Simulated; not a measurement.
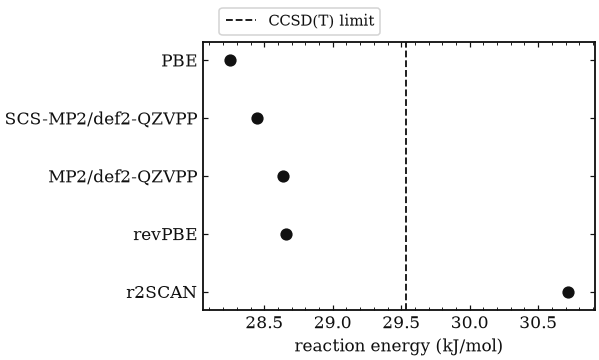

Electronic reaction energy of BSiH₃SeO ([SeH][SiH]1BO1) + SiH₃O₃F (O[Si](O)(O)F) → SiH₄SeO₃ (O[Si](O)(O)[SeH]) + BSiH₂OF (F[SiH]1BO1) (SMILES in brackets) at several levels (functionals in def2-TZVPP unless a basis is named), isolated molecules at PBE0-D4 triple-zeta geometries, minima by their frequencies, no zero-point or thermal terms. The line is frozen-core CCSD(T) at the basis limit (MP2 extrapolated from triple and quadruple zeta, plus CCSD(T) less MP2 in a smaller set). The distance of SCS-MP2/def2-QZVPP and MP2/def2-QZVPP to the limit includes basis error.

What range do the values span, the line included?

Answer. From 28.2 kJ/mol (PBE) to 30.7 kJ/mol (r2SCAN).

Give the values.

Answer.
| level | kJ/mol | less CCSD(T) limit |
| --- | --- | --- |
| PBE | 28.2 | −1.3 |
| SCS-MP2/def2-QZVPP | 28.4 | −1.1 |
| MP2/def2-QZVPP | 28.6 | −0.9 |
| revPBE | 28.7 | −0.9 |
| r2SCAN | 30.7 | 1.2 |
| CCSD(T) limit | 29.5 | 0.0 |

Known limits of this run: no scalar relativity up to krypton; outer-core shells are correlated without core-valence functions, which makes the correlated values less sure.
